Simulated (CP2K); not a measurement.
# NEXAFS of 2-acetylthiazole from linear-response TDDFT

Aim: the absorption lines of gas-phase 2-acetylthiazole (C K edge), atom by atom, and how they depend on functional, basis and the core-level correction.

Main program and level: CP2K 2026.2; linear-response TDDFT with core-valence separation, all-electron GAPW.

## (1) Set-up

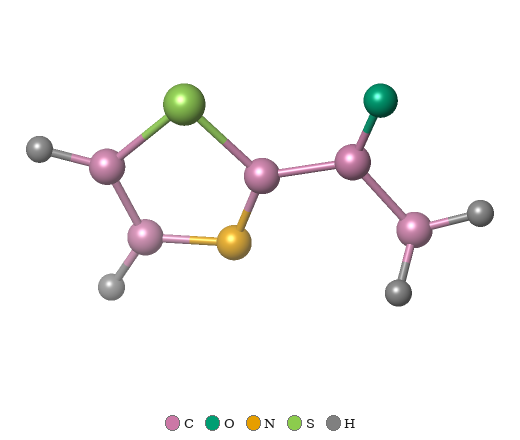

Start, viewed tilted; carbon pink, oxygen teal, nitrogen orange, sulfur green, hydrogen grey.

Bond lengths: C1–C2 1.511 Å, C2–O3 1.233 Å, C2–C4 1.456 Å, C4–N5 1.320 Å, N5–C6 1.382 Å, C6–C7 1.378 Å, C4–S8 1.716 Å, C7–S8 1.714 Å, C1–H9 1.094 Å, C1–H10 1.094 Å, C1–H11 1.093 Å, C6–H12 1.084 Å, C7–H13 1.081 Å. Angles: C1–C2–O3 119.7°, C1–C2–C4 115.6°, O3–C2–C4 124.7°, C2–C1–H9 109.5°, C2–C1–H10 110.0°, C2–C1–H11 110.0°, H9–C1–H10 108.4°, H9–C1–H11 108.4°, H10–C1–H11 110.3°, C2–C4–N5 123.4°, C2–C4–S8 120.9°, N5–C4–S8 115.7°, C4–N5–C6 109.5°, N5–C6–C7 115.6°.

## (2) Geometry

The start structure is a rough guess, built from the bonding pattern.

The input, run.inp:

```
&GLOBAL
  PROJECT mol
  RUN_TYPE GEO_OPT
  PRINT_LEVEL LOW
  PREFERRED_DIAG_LIBRARY SCALAPACK
&END GLOBAL
&MOTION
  &GEO_OPT
    OPTIMIZER BFGS
    MAX_ITER 60
    MAX_FORCE 6.0E-4
    MAX_DR 6.0E-3
    RMS_DR 3.0E-3
  &END GEO_OPT
&END MOTION
&FORCE_EVAL
  &DFT
    BASIS_SET_FILE_NAME BASIS_MOLOPT_UZH
    POTENTIAL_FILE_NAME POTENTIAL_UZH
    CHARGE 0
    &MGRID
      CUTOFF 320
      REL_CUTOFF 40
    &END MGRID
    &SCF
      EPS_SCF 1.0E-6
      MAX_SCF 60
    &END SCF
    &XC
      &XC_FUNCTIONAL PBE
      &END XC_FUNCTIONAL
    &END XC
  &END DFT
  &SUBSYS
    &CELL
      ABC 14 14 14
      PERIODIC XYZ
    &END CELL
    &TOPOLOGY
      &CENTER_COORDINATES
      &END CENTER_COORDINATES
    &END TOPOLOGY
    &COORD
      C    -2.208800    0.366700    0.383600
      C    -1.207600   -0.763700    0.426200
      O    -1.574500   -1.893800    0.757300
      C     0.156300   -0.409700    0.059000
      N     0.521000    0.809500   -0.291600
      C     1.872500    0.820700   -0.579200
      C     2.520100   -0.388000   -0.444500
      S     1.404600   -1.587700    0.060200
      H    -3.195000   -0.006600    0.675500
      H    -1.915600    1.153800    1.083900
      H    -2.277400    0.768700   -0.631000
      H     2.341900    1.747900   -0.886400
      H     3.562500   -0.617800   -0.612800
    &END COORD
    &KIND C
      BASIS_SET TZV2P-MOLOPT-PBE-GTH-q4
      POTENTIAL GTH-PBE-q4
    &END KIND
    &KIND O
      BASIS_SET TZV2P-MOLOPT-PBE-GTH-q6
      POTENTIAL GTH-PBE-q6
    &END KIND
    &KIND N
      BASIS_SET TZV2P-MOLOPT-PBE-GTH-q5
      POTENTIAL GTH-PBE-q5
    &END KIND
    &KIND S
      BASIS_SET TZV2P-MOLOPT-PBE-GTH-q6
      POTENTIAL GTH-PBE-q6
    &END KIND
    &KIND H
      BASIS_SET TZV2P-MOLOPT-PBE-GTH-q1
      POTENTIAL GTH-PBE-q1
    &END KIND
  &END SUBSYS
&END FORCE_EVAL
```

Started as:

```bash
OMP_NUM_THREADS=2 cp2k.psmp -i run.inp -o run.out
```

Numbers of over 12 decimals in the logs are rounded to 6 here.

The log of the run:

```text
 [... set-up and first SCF ...]
    23 DIIS/Diag.  0.52E-06    1.8     0.00000095       -67.5728747455 -2.33E-12
  *** SCF run converged in    23 steps ***
  Electronic density on regular grids:        -41.9999999937        0.0000000063
  Core density on regular grids:               41.9999999970       -0.0000000030
  Total charge density on r-space grids:        0.0000000033
  Total charge density g-space grids:           0.0000000033
  Overlap energy of the core charge distribution:               2.49483e-06
[...]
Total charge density on r-space grids:        0.0000000179
  Total charge density g-space grids:           0.0000000179
  Overlap energy of the core charge distribution:               2.27904e-06
  Self energy of the core charge distribution:               -164.252213
  Core Hamiltonian energy:                                     47.709169
  Hartree energy:                                              67.669916
  Exchange-correlation energy:                                -18.702931
  Total energy:                                               -67.576057
 ENERGY| Total FORCE_EVAL ( QS ) energy [hartree]            -67.576057
```

The job ended after 12 min (2 threads of Arm Neoverse V1, shared host; peak memory 1.6 GiB).

The optimisation converged. Bond lengths (Å): C1–C2 1.509, C2–O3 1.233, C2–C4 1.482, C4–N5 1.320, C4–S8 1.744, N5–C6 1.366, C6–C7 1.382, C7–S8 1.708, C–H 1.086 to 1.099.

## (3) C K edge, PBEh(45%), aug-cc-pVDZ

One atom of each bonding pattern is excited: C1 (bonded to C and 3 H), C2 (bonded to 2 C and O), C4 (bonded to C, N and S), C6 (bonded to C, N and H) and C7 (bonded to C, S and H).

The input, run.inp:

```
&GLOBAL
  PROJECT mol
  RUN_TYPE ENERGY
  PRINT_LEVEL LOW
  PREFERRED_DIAG_LIBRARY SCALAPACK
&END GLOBAL
&FORCE_EVAL
  &DFT
    BASIS_SET_FILE_NAME EMSL_BASIS_SETS
    POTENTIAL_FILE_NAME POTENTIAL
    AUTO_BASIS RI_XAS MEDIUM
    CHARGE 0
    &MGRID
      CUTOFF 300
      REL_CUTOFF 50
      NGRIDS 5
    &END MGRID
    &QS
      METHOD GAPW
    &END QS
    &POISSON
      PERIODIC NONE
      PSOLVER WAVELET
    &END POISSON
    &SCF
      SCF_GUESS ATOMIC
      EPS_SCF 1.0E-07
      MAX_SCF 60
    &END SCF
    &XC
      &XC_FUNCTIONAL
        &HYB_GGA_XC_PBEH
          _BETA 0.45
        &END HYB_GGA_XC_PBEH
      &END XC_FUNCTIONAL
      &HF
        FRACTION 0.45
        &MEMORY
          MAX_MEMORY 4800
        &END MEMORY
      &END HF
    &END XC
    &XAS_TDP
      &DONOR_STATES
        DEFINE_EXCITED BY_INDEX
        ATOM_LIST 1 2 4 6 7
        STATE_TYPES 1s 1s 1s 1s 1s
        N_SEARCH 12
        LOCALIZE
      &END DONOR_STATES
      TAMM_DANCOFF T
      N_EXCITED 30
      GRID C 150 200
      &KERNEL
        RI_REGION 3
        &XC_FUNCTIONAL
          &HYB_GGA_XC_PBEH
            _BETA 0.45
          &END HYB_GGA_XC_PBEH
        &END XC_FUNCTIONAL
        &EXACT_EXCHANGE
          FRACTION 0.45
        &END EXACT_EXCHANGE
      &END KERNEL
    &END XAS_TDP
    &LOCALIZE
    &END LOCALIZE
  &END DFT
  &SUBSYS
    &CELL
      ABC 15 15 15
      PERIODIC NONE
    &END CELL
    &TOPOLOGY
      &CENTER_COORDINATES
      &END CENTER_COORDINATES
    &END TOPOLOGY
    &COORD
      C    -2.262330    0.352724    0.396735
      C    -1.223789   -0.740543    0.449516
      O    -1.471790   -1.895556    0.801202
      C     0.156871   -0.373609    0.056929
      N     0.551152    0.821722   -0.339982
      C     1.888124    0.814844   -0.620141
      C     2.523936   -0.398161   -0.436145
      S     1.415939   -1.579254    0.106875
      H    -3.234277   -0.055335    0.689391
      H    -1.976293    1.176547    1.065912
      H    -2.311428    0.783224   -0.613027
      H     2.371950    1.727752   -0.962089
      H     3.571937   -0.634354   -0.595178
    &END COORD
    &KIND C
      BASIS_SET aug-cc-pVDZ
      POTENTIAL ALL
    &END KIND
    &KIND O
      BASIS_SET aug-cc-pVDZ
      POTENTIAL ALL
    &END KIND
    &KIND N
      BASIS_SET aug-cc-pVDZ
      POTENTIAL ALL
    &END KIND
    &KIND S
      BASIS_SET aug-cc-pVDZ
      POTENTIAL ALL
    &END KIND
    &KIND H
      BASIS_SET aug-cc-pVDZ
      POTENTIAL ALL
    &END KIND
  &END SUBSYS
&END FORCE_EVAL
```

The log of the run:

```text
[banner, memory and clock lines left out]
 [... set-up lines ...]
 [... banner ...]
 TOTAL NUMBERS AND MAXIMUM NUMBERS
  Total number of            - Atomic kinds:                                   5
                             - Atoms:                                         13
                             - Shell sets:                                    89
                             - Shells:                                        99
                             - Primitive Cartesian functions:                178
                             - Cartesian basis functions:                    249
                             - Spherical basis functions:                    233
  Maximum angular momentum of the orbital basis functions:                     2
 SCF PARAMETERS         Density guess:                                    ATOMIC
                        max_scf:                                              60
                        max_scf_history:                                       0
                        max_diis:                                              4
                        eps_scf:                                        1.00E-07
                        eps_scf_history:                                0.00E+00
                        eps_diis:                                       1.00E-01
                        eps_eigval:                                     1.00E-05
                        level_shift [a.u.]:                             0.000000
                        Mixing method:                           DIRECT_P_MIXING
                        No outer SCF
 Extrapolation method: initial_guess
 Number of electrons:                                                         66
 Number of occupied orbitals:                                                 33
 Number of molecular orbitals:                                                33
 Number of orbital functions:                                                233
 Number of independent orbital functions:                                    233
 SCF WAVEFUNCTION OPTIMIZATION
  Step     Update method      Time    Convergence         Total energy    Change
     1 P_Mix/Diag. 0.40E+00   36.2     0.86444541      -723.6003838378 -7.24E+02
     2 P_Mix/Diag. 0.40E+00    5.8     0.53204294      -722.3986921903  1.20E+00
     3 P_Mix/Diag. 0.40E+00    5.8     0.33522755      -721.8502196261  5.48E-01
     4 P_Mix/Diag. 0.40E+00    5.7     0.21454323      -721.5855002560  2.65E-01
     5 P_Mix/Diag. 0.40E+00    5.8     0.13812595      -721.4505823969  1.35E-01
     6 P_Mix/Diag. 0.40E+00    5.8     0.08919303      -721.3785348633  7.20E-02
     7 DIIS/Diag.  0.31E-02    5.7     0.06582881      -721.3386393062  3.99E-02
     8 DIIS/Diag.  0.94E-03    5.7     0.00123851      -721.2839018569  5.47E-02
     9 DIIS/Diag.  0.13E-02    5.6     0.00270608      -721.2838963233  5.53E-06
    10 DIIS/Diag.  0.44E-03    5.7     0.00101600      -721.2839058587 -9.54E-06
    11 DIIS/Diag.  0.10E-03    5.8     0.00012326      -721.2839070817 -1.22E-06
    12 DIIS/Diag.  0.18E-04    5.8     0.00003216      -721.2839071105 -2.88E-08
    13 DIIS/Diag.  0.15E-04    5.6     0.00001979      -721.2839071120 -1.52E-09
    14 DIIS/Diag.  0.64E-05    5.8     0.00000684      -721.2839071124 -4.09E-10
    15 DIIS/Diag.  0.38E-05    5.9     0.00000452      -721.2839071125 -5.79E-11
    16 DIIS/Diag.  0.19E-05    5.8     0.00000091      -721.2839071125 -1.36E-11
    17 DIIS/Diag.  0.79E-06    5.9     0.00000054      -721.2839071125 -3.18E-12
    18 DIIS/Diag.  0.34E-06    5.6     0.00000018      -721.2839071125 -1.36E-12
    19 DIIS/Diag.  0.15E-06    5.8     0.00000023      -721.2839071125  2.27E-13
    20 DIIS/Diag.  0.14E-06    5.5     0.00000008      -721.2839071125 -1.14E-13
  *** SCF run converged in    20 steps ***
  Electronic density on regular grids:        -46.0513627932       19.9486372068
  Core density on regular grids:               66.0000000000       -0.0000000000
  Hard and soft densities (Lebedev):         -273.7685743345     -253.8199369097
  Total Rho_soft + Rho1_hard - Rho1_soft      -66.0000002181
  Total charge density (r-space):              -0.0000002181
  Total Rho_soft + Rho0_soft (g-space):        -0.0000001293
  Overlap energy of the core charge distribution:               8.03638e-06
  Self energy of the core charge distribution:               -445.269292
  Core Hamiltonian energy:                                   -276.720753
  Hartree energy:                                             145.665902
  Exchange-correlation energy:                                -13.080436
  Hartree-Fock Exchange energy:                               -30.369359
  GAPW| Exc from hard and soft atomic rho1:                   -26.221307
  GAPW| local Eh = 1 center integrals:                        -75.288670
  Total energy:                                              -721.283907
  !===========================================================================!
  !                              XAS TDP                                      !
  !    Starting TDDFPT driven X-rays absorption spectroscopy calculations     !
  !===========================================================================!
  # Create and initialize the XAS_TDP environment
 LOCALIZE| The spread relative to a set of orbitals is computed
[...]
[... set-up lines ...]
  XAS_TDP| Exact Exchange Kernel: Yes
  EXACT_EXCHANGE| Scale: 0.450
  EXACT_EXCHANGE| Potential : Coulomb
  EXACT_EXCHANGE| EPS_SCREENING: 1.0E-08
  XAS_TDP| Overlap matrix occupation:  1.00
  # Localizing core orbitals for better identification
    Spread Functional     sum_in -w_i ln(|z_in|^2)    sum_in w_i(1-|z_in|^2)
                          sum_in w_i(1-|z_in|^2)/n
    Initial Spread (Berry) :                 1.7575324178        1.7543143014
                                             0.1461928585
    Localization by iterative Jacobi rotation
    Localization  for spin   1 converged in   4025 iterations
    Spread Functional     sum_in -w_i ln(|z_in|^2)    sum_in w_i(1-|z_in|^2)
                          sum_in w_i(1-|z_in|^2)/n
    Total Spread (Berry) :                   1.4234639059        1.4217023331
                                             0.1184751944
  # Diagonalize localized MOs wrt the KS matrix in the subspace of each excited
    atom for better donor state identification.
  # Assign the relevant subset of the   12  lowest energy MOs to excited atoms
                    Associated    Associated        Distance to   MO spread (Ang^2)
  Spin  MO index    atom index     atom kind    MO center (Ang)   -w_i ln(|z_ij|^2)
     1         4             2             C          8.797E-05           2.755E-02
     1         5             4             C          4.864E-05           2.756E-02
     1         6             7             C          3.348E-05           2.756E-02
     1         7             6             C          6.737E-05           2.757E-02
     1         8             1             C          1.637E-05           2.757E-02
  # Integrating the xc kernel on the atomic grids ...
      Excited atom, natoms in RI_REGION:
                 1                    8
                 2                    9
                 4                   10
                 6                    7
                 7                    7
  # Computing the RI 3-center Coulomb integrals ...
  # Computing the RI 3-center Exchange integrals for batch    1(/   3) of 2 atoms of kind: C
  # Start of calculations for donor state of type 1s for atom   4 of kind C
    The following localized MO(s) have been associated with the donor state(s)
    based on the overlap with the components of a minimal STO basis:
                                             Spin   MO index     overlap(sum)
                                                1          5          0.99035
    The next best overlap for spin 1 is 0.00000 for MO with index    1
    Mulliken population analysis retricted to the associated MO(s) yields:
                                                  Spin  MO index     charge
                                                     1         5      0.990
    Calculations done:
    First singlet XAS excitation energy (eV):                281.804643
  # Start of calculations for donor state of type 1s for atom   6 of kind C
    The following localized MO(s) have been associated with the donor state(s)
    based on the overlap with the components of a minimal STO basis:
                                             Spin   MO index     overlap(sum)
                                                1          7          0.98984
    The next best overlap for spin 1 is 0.00000 for MO with index    1
    Mulliken population analysis retricted to the associated MO(s) yields:
                                                  Spin  MO index     charge
                                                     1         7      0.989
    Calculations done:
    First singlet XAS excitation energy (eV):                282.324735
  # Computing the RI 3-center Exchange integrals for batch    2(/   3) of 1 atoms of kind: C
  # Start of calculations for donor state of type 1s for atom   7 of kind C
    The following localized MO(s) have been associated with the donor state(s)
    based on the overlap with the components of a minimal STO basis:
                                             Spin   MO index     overlap(sum)
                                                1          6          0.98646
    The next best overlap for spin 1 is 0.00000 for MO with index    1
    Mulliken population analysis retricted to the associated MO(s) yields:
                                                  Spin  MO index     charge
                                                     1         6      0.986
    Calculations done:
    First singlet XAS excitation energy (eV):                281.491731
  # Computing the RI 3-center Exchange integrals for batch    3(/   3) of 2 atoms of kind: C
  # Start of calculations for donor state of type 1s for atom   1 of kind C
    The following localized MO(s) have been associated with the donor state(s)
    based on the overlap with the components of a minimal STO basis:
                                             Spin   MO index     overlap(sum)
                                                1          8          0.99008
    The next best overlap for spin 1 is 0.00000 for MO with index    1
    Mulliken population analysis retricted to the associated MO(s) yields:
                                                  Spin  MO index     charge
                                                     1         8      0.990
    Calculations done:
    First singlet XAS excitation energy (eV):                281.814513
  # Start of calculations for donor state of type 1s for atom   2 of kind C
    The following localized MO(s) have been associated with the donor state(s)
    based on the overlap with the components of a minimal STO basis:
                                             Spin   MO index     overlap(sum)
                                                1          4          0.99187
    The next best overlap for spin 1 is 0.00000 for MO with index    1
    Mulliken population analysis retricted to the associated MO(s) yields:
                                                  Spin  MO index     charge
                                                     1         4      0.992
    Calculations done:
    First singlet XAS excitation energy (eV):                281.784609
  !===========================================================================!
  !     End of TDDFPT driven X-rays absorption spectroscopy calculations      !
  !===========================================================================!
 ENERGY| Total FORCE_EVAL ( QS ) energy [hartree]           -721.283907
```

It took 2.9 min on 2 threads; peak memory 3.3 GiB.

233 basis functions. The leading line of an atom is its first one with 35 % of the strongest within 2.5 eV of its lowest line over the strength cut. The first lines with a strength over 0.0015, states within 0.01 eV together:

```tsv
atom	energy (eV)	states	strength, one atom
C1 (bonded to C and 3 H)	284.13	1	0.0049
	284.60	1	0.0137
	284.92	1	0.0195
	285.19	1	0.0080
	285.41	1	0.0039
	285.57	1	0.0016
	285.69	1	0.0037
C2 (bonded to 2 C and O)	281.79	1	0.0615
	286.44	1	0.0134
	287.81	1	0.0020
	288.32	1	0.0031
	288.40	1	0.0023
	289.01	1	0.0039
	289.10	1	0.0020
C4 (bonded to C, N and S)	281.81	1	0.0388
	285.05	1	0.0424
	285.48	1	0.0189
	286.43	1	0.0029
	287.68	1	0.0029
	288.63	1	0.0032
	288.92	1	0.0031
C6 (bonded to C, N and H)	282.32	1	0.0441
	283.14	1	0.0135
	285.31	1	0.0117
	285.74	1	0.0081
	286.32	1	0.0025
	286.56	1	0.0027
	286.74	1	0.0025
C7 (bonded to C, S and H)	281.49	1	0.0476
	284.68	1	0.0302
	284.71	1	0.0054
	285.30	1	0.0164
	286.31	1	0.0029
	286.42	1	0.0045
	286.89	1	0.0021
```

On this uncorrected scale the thresholds (GW2X ionisation energy less its shift, from the run below) lie at C1 286.1, C2 289.0, C4 288.2, C6 287.4 and C7 287.5 eV; lines above them are discretised continuum.

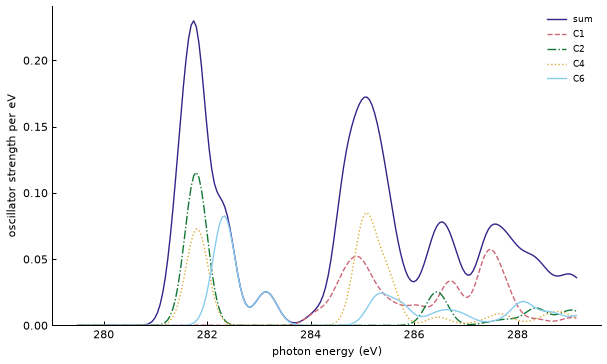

The C K spectrum of all atoms, Gaussian full width 0.5 eV.

(Continued in part 2 of 3.)

[Banner, clock and machine lines of the logs are left out without a mark of their own.]

[Logs are printed without paths, hosts, clocks, repeated set-up lines and the standing remarks that a program may print on its own settings, such as how far it seeks lower states.]

[Hosts, paths, dates, database ids (printed as entryN), source tags and the programs' standing remarks are cut or masked in the printed files.]
